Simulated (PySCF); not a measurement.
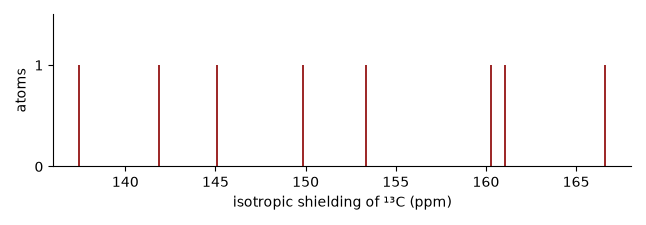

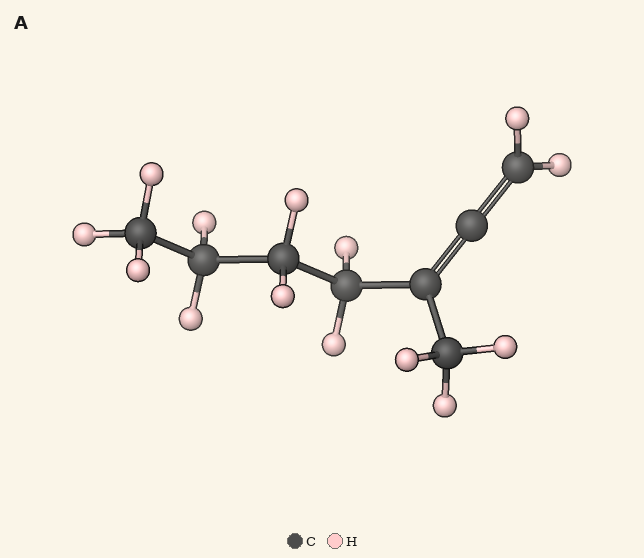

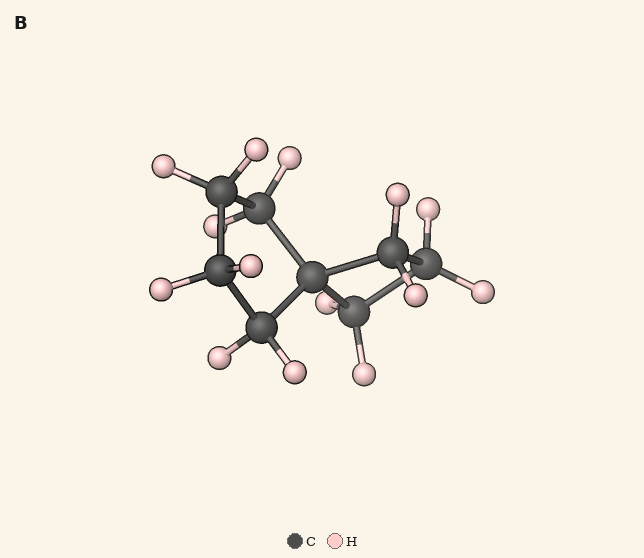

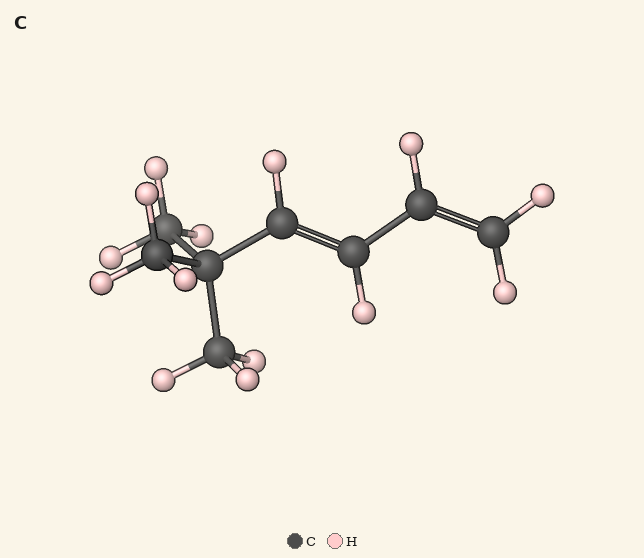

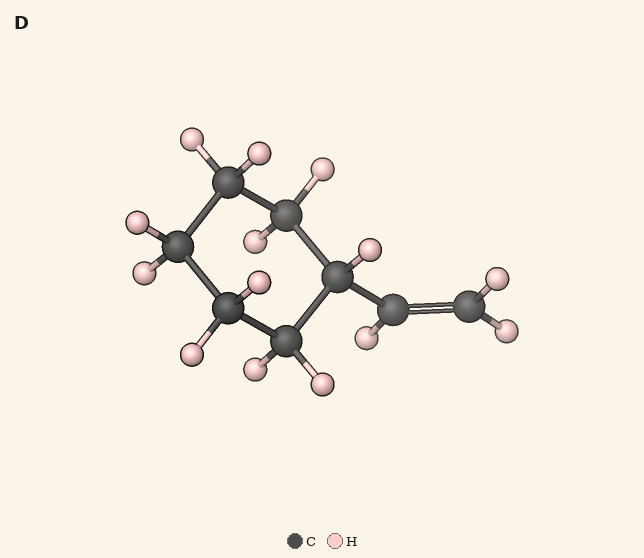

The sticks are computed shieldings of one of the molecules, for one fixed geometry (PBE0-D3(BJ)/def2-SVP) with near-equal lines merged to their mean. Low shielding means a high chemical shift. Method: GIAO PBE0/pcSseg-1 NMR shielding, non-relativistic, gas phase (PySCF 2.14.0).

Which molecule gives this pattern?

Answer. B, `C1CCC2(C1)CCC2`. Its 8 C atoms give lines at 137.5, 141.9, 145.1, 149.8, 153.3, 160.3, 161.1, 166.6 ppm.

Time and hardware: 4 timed runs behind this (PBE0/pcSseg-1 NMR shielding; inputs of 22 atoms) needed 33 to 40 s of wall time each, on one thread (processor not recorded).
